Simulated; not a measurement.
**K3Pb: a trial structure relaxed**

Where does K3Pb go from the start given, A15 type (Pm-3n, No. 223)?

Computed with an electronic-structure code (DFT r2SCAN, scalar-relativistic, plane waves, PAW, unless a step's input says otherwise).

### Step 1. Starting point

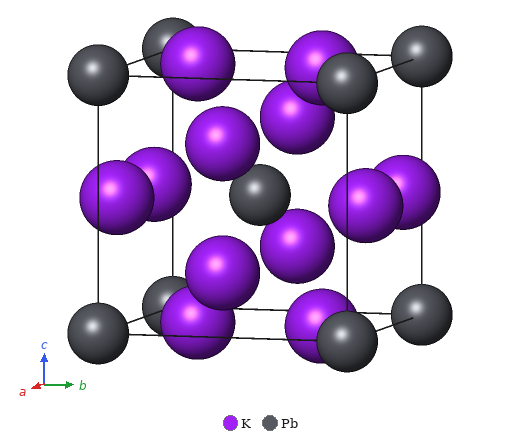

The starting structure, seen slightly off an axis (potassium purple, lead dark grey). Atoms on the faces are drawn again on the opposite ones.

Coordinates:

```xyz
8
Lattice="6.6328 0.0000 0.0000 0.0000 6.6328 0.0000 0.0000 0.0000 6.6328" Properties=species:S:1:pos:R:3 pbc="T T T"
K     0.0000    3.3164    1.6582
K     0.0000    3.3164    4.9746
K     1.6582    0.0000    3.3164
K     4.9746    0.0000    3.3164
K     3.3164    4.9746    0.0000
K     3.3164    1.6582    0.0000
Pb    0.0000    0.0000    0.0000
Pb    3.3164    3.3164    3.3164
```

### Step 2. Probe: one point at the start

Contents of input.yaml:

```yaml
crystal:
  lattice:
    - [6.6328029302, 0.0, 0.0]
    - [0.0, 6.6328029302, 0.0]
    - [0.0, 0.0, 6.6328029302]
  atoms:
    - { symbol: K, position: [0.0, 0.5, 0.25] }
    - { symbol: K, position: [0.0, 0.5, 0.75] }
    - { symbol: K, position: [0.25, 0.0, 0.5] }
    - { symbol: K, position: [0.75, 0.0, 0.5] }
    - { symbol: K, position: [0.5, 0.75, 0.0] }
    - { symbol: K, position: [0.5, 0.25, 0.0] }
    - { symbol: Pb, position: [0.0, 0.0, 0.0] }
    - { symbol: Pb, position: [0.5, 0.5, 0.5] }
basis:
  ecutwfc: 500
kpoints:
  mp_grid: { grid: [4, 4, 4] }
hamiltonian:
  xc: r2scan
scf:
  occupations: { method: gaussian, width: 0.1 }
  lower_state_search: "off"
output:
  forces: true
  stress: true
  eigenvalues: true
```

The run is started by

```bash
$ dft run input.yaml --threads 1 --pin off --max-ram 2560MiB --backend cpu --events-out ev --progress --plain --runs-dir out
```

Output, shortened:

```text
[...]
SCF converged after 8 iterations
Free energy (F): -33096.974282 eV
[...]
E sigma→0 (E₀):  -33096.939388 eV
Entropy (-TS):   -0.069788 eV (-8.724 meV/atom)
Fermi energy:    5.702161 eV
[...]
--- Forces (eV/Å), atoms counted from 1 ---
  atom   1  K      0.00000000     0.00000000    -0.00000000
  atom   2  K      0.00000000     0.00000000    -0.00000000
  atom   3  K     -0.00000000     0.00000000     0.00000000
  atom   4  K     -0.00000000    -0.00000000     0.00000000
  atom   5  K     -0.00000000     0.00000000     0.00000000
  atom   6  K      0.00000000    -0.00000000     0.00000000
  atom   7  Pb     0.00000000     0.00000000    -0.00000000
  atom   8  Pb     0.00000000    -0.00000000     0.00000000
[...]
--- Stress (GPa, compression-positive) ---
        2.834901      -0.000000       0.000000
        0.000000       2.834901       0.000000
        0.000000       0.000000       2.834901
  P = ⅓ Tr σ = 2.8349 GPa (28.349 kbar)
--- Band table (eV; the first three rows and the last of 10) ---
[...]
```

Wall time 14 s (1 thread of Intel Xeon 6975P-C (Granite Rapids), shared host); peak memory 1.1 GiB.

Read-out: pressure 2.8 GPa, largest force 0.00 eV/Å, gap on this mesh none (metal). By this gap the next run takes a mesh of 6×6×6.

(Part 1 of 3 ends here.)
